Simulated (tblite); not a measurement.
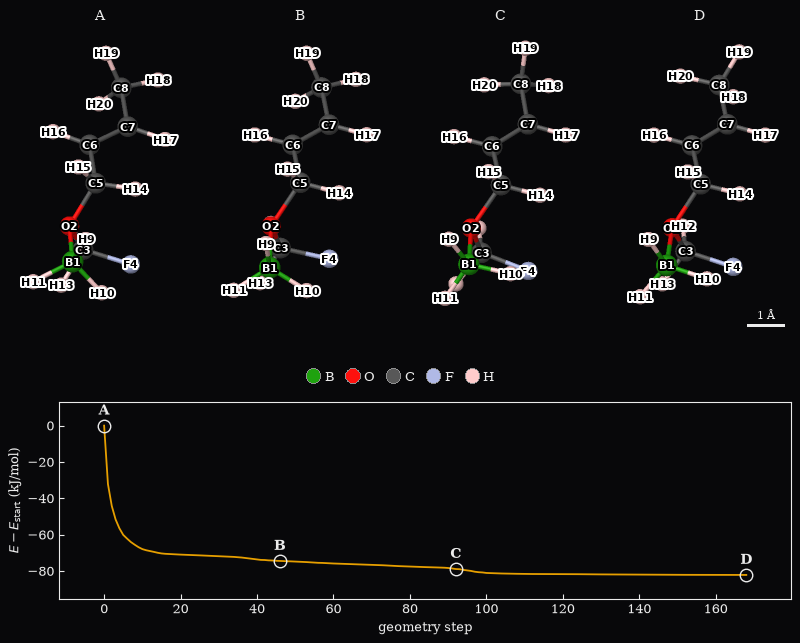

Frames of a relaxation of C5H12BFO, marked on the history of the run. The picture is a ball-and-stick view, seen from a free direction.

Method: tblite 0.8.0, GFN2-xTB geometry optimisation, gas phase. 

> What happens along the run?

The atom that moves furthest after the best rigid fit is H20 (1.13 Å). By element the largest moves are H 1.13 Å, B 0.28 Å, C 0.15 Å, F 0.10 Å, O 0.10 Å. Near-neighbour distances that change, for instance: B1–O2 1.458 → 1.688 Å, O2–C5 1.390 → 1.441 Å, C3–H13 1.136 → 1.094 Å, B1–H11 1.212 → 1.185 Å. Among the angles between lasting bonds that change: O2–B1–H11 111.1° → 102.7°, H12–C3–H13 104.2° → 112.2°, F4–C3–H12 114.1° → 106.1°. Among other motions, groups turn about C7–C8 by about 60°, B1–O2 by about 40°. Over 168 geometry steps the energy falls by 82.1 kJ/mol. Cost: 3 s on 1 thread of Intel(R) Xeon(R) Processor @ 2.50GHz (shared host). From step 0 to 46: H9 moves most (0.58 Å), energy −74.4 kJ/mol. From step 46 to 92: H20 moves most (0.65 Å), energy −4.43 kJ/mol. From step 92 to 168: H18 moves most (0.55 Å), energy −3.25 kJ/mol.

| step | E − E(0), kJ/mol |
| --- | --- |
| 0 | 0.00 |
| 1 | -32.15 |
| 2 | -44.16 |
| 3 | -51.60 |
| 4 | -56.50 |
| 5 | -60.10 |
| 6 | -62.13 |
| 7 | -64.03 |
| 8 | -65.50 |
| 9 | -66.85 |
| 10 | -67.91 |
| 18 | -70.73 |
| 27 | -71.54 |
| 35 | -72.35 |
| 43 | -74.10 |
| 52 | -74.95 |
| 60 | -75.83 |
| 68 | -76.44 |
| 77 | -77.27 |
| 85 | -77.86 |
| 93 | -78.96 |
| 101 | -81.12 |
| 110 | -81.57 |
| 118 | -81.68 |
| 126 | -81.74 |
| 135 | -81.89 |
| 143 | -82.01 |
| 151 | -82.07 |
| 160 | -82.10 |
| 168 | -82.13 |
